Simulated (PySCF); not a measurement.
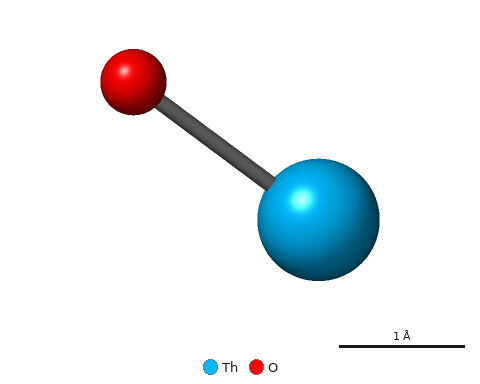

A diatomic species, drawn at its CCSD(T)/ANO-RCC-VDZP bond length. The species is neutral and a spin singlet. Program: PySCF 2.14.0; spin-free X2C-1e, Gaussian nucleus.

Give the equilibrium distance, the harmonic wavenumber and the dissociation energy to ground-configuration atoms with CCSD(T)/ANO-RCC-VDZP; HF/ANO-RCC-VDZP.

The species is ThO.

```tsv
level	r_e (Å)	ω_e (cm⁻¹)	D_e (eV)
CCSD(T)/ANO-RCC-VDZP	1.885	867	8.50
HF/ANO-RCC-VDZP	1.858	933	5.32
```
